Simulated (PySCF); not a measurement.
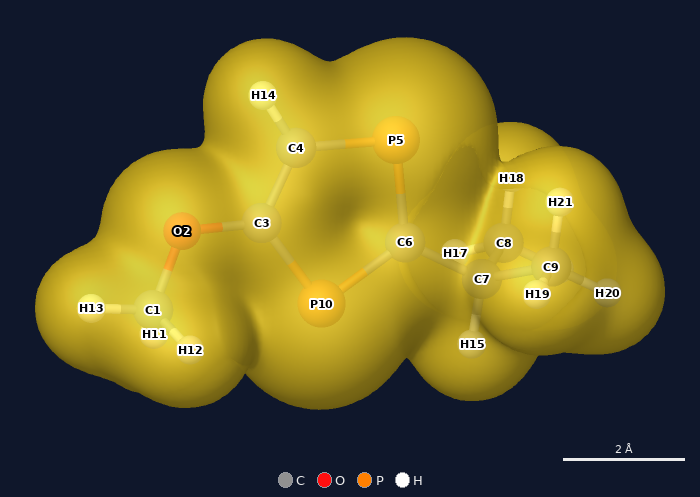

Figure. C7H11OP2 (SMILES COc1c[p-]c(C(C)C)p1) (charge −1). Isosurface of the total electron density at 0.05 e/Å³ (yellow), seen at a tilt.

Geometry: GFN2-xTB.

Theory: PBE0/pcSseg-1, SCF density, gas phase, non-relativistic (PySCF).

Input

```
{"job": {"kind": "nmr", "xc": "PBE0", "basis": "pcSseg-1"}, "charge": -1, "multiplicity": 1}
C      3.941288    -0.073628    -0.774884
O      3.429094     0.358061     0.444912
C      2.041967     0.314432     0.528850
C      1.440406     0.743099     1.683334
P     -0.300074     0.676156     1.752431
C     -0.465022     0.024940     0.150222
C     -1.805058    -0.288809    -0.464019
C     -2.540386    -1.350966     0.352379
C     -2.658314     0.974524    -0.569767
P      0.992386    -0.261721    -0.759219
H      3.674131    -1.121441    -0.971040
H      3.549770     0.529880    -1.605511
H      5.027778     0.028315    -0.722281
H      2.022012     1.109514     2.518928
H     -1.628208    -0.681931    -1.475725
H     -3.513596    -1.582019    -0.085946
H     -1.948021    -2.263035     0.397348
H     -2.683771    -0.985320     1.367967
H     -2.151443     1.717484    -1.182777
H     -3.633064     0.756987    -1.011248
H     -2.800797     1.392422     0.425575
```

Launched as:

```sh
OMP_NUM_THREADS=1 python probes_run.py task.json out
```

Question: Which contacts does the surface bridge?

Answer: At this value the surface is in one piece. It bridges the sampled C–C (1.37 Å), C–O (1.39 Å), C–P (1.74 Å) and C–H (1.08 Å) contacts, where the density stays above the isovalue. On the grid the lowest density along these lines, outside the cores, is 2.1 e/Å³ (C–C, 1.37 Å), 1.8 e/Å³ (C–O, 1.39 Å), 1.1 e/Å³ (C–P, 1.74 Å) and 1.9 e/Å³ (C–H, 1.08 Å).

The PBE0/pcSseg-1 NMR shielding run behind this (21 atoms in its input) took 75 s (wall time) on one thread of Arm Neoverse V1, with a peak memory of 1.1 GiB. The host was shared with other jobs, which can slow a run.
